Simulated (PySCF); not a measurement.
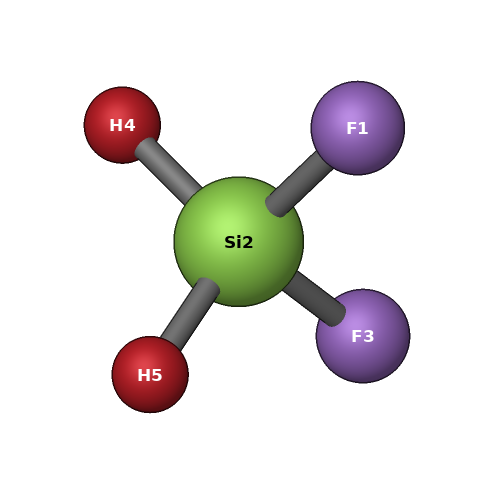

The computed structure is the end point of a PBE0-D3(BJ)/def2-SVP optimisation. No frequency run is at hand to confirm it as a minimum. Level of theory: GIAO PBE0/pcSseg-1 NMR shielding, non-relativistic, gas phase (PySCF 2.14.0). Principal shieldings σ11 ≤ σ22 ≤ σ33, span Ω = σ33 − σ11, skew κ = 3(σiso − σ22)/Ω.

Give the shielding tensors of the F atoms.

```
  atom    σ11    σ22    σ33   σiso      Ω      κ
F1, F3  236.0  358.8  401.5  332.1  165.5  −0.48
```

Shieldings and span in ppm.

The PBE0/pcSseg-1 NMR shielding run behind this (5 atoms in its input) took 1.9 s of wall time on one thread (processor not recorded).
